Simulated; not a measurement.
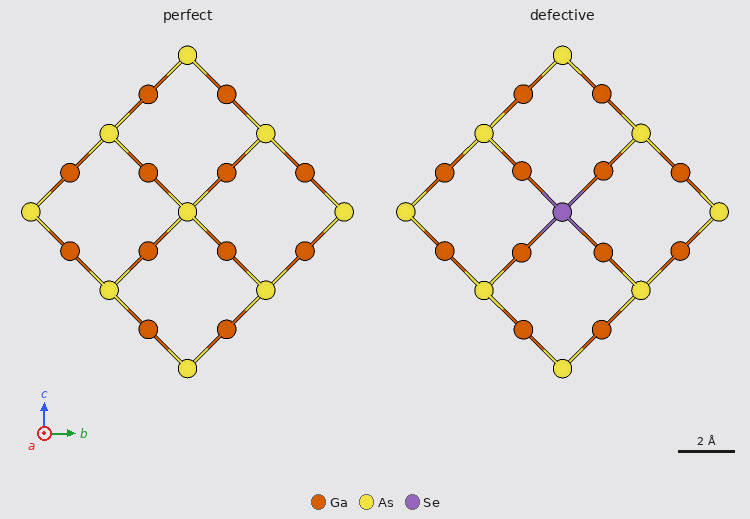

Left: perfect GaAs. Right: the same region with one point defect, after relaxing the atoms in a supercell of 64 sites. The picture is a ball-and-stick view of the atoms within 6.0 Å of one point, in a slice 3.4 Å thick across the line of sight, seen along the a axis.

The calculation used DFT, PBEsol, PAW, plane waves. Settings: plane-wave cutoff 420 eV; k-point mesh 1 × 1 × 1; mesh shifted by (0.25, 0.25, 0.25); no spin polarisation. Fermi-Dirac smearing of 0.01 eV. A uniform background neutralises the charged cell. The axes drawn are those of the host's conventional cell.

Q: What kind of defect was made?

A: An arsenic atom is replaced by selenium.

The charge state of the cell is +1.

Q: What does the relaxation do around it?

A: In the host the As atom has 4 Ga at 2.45 Å; the Se atom ends with 4 Ga at 2.54 to 2.56 Å. Of the host's atoms, a gallium atom moves furthest from its site, by 0.11 Å.

Limits of the set-up: the cell is charged, on a uniform background, and energies carry no finite-size correction.

Timing: the PBEsol relaxation behind this (64 atoms in its input) took 5.6 s of wall time on one NVIDIA GB200 GPU, with 8 threads of Arm Neoverse V2. The machine was shared, and the program was a development build.
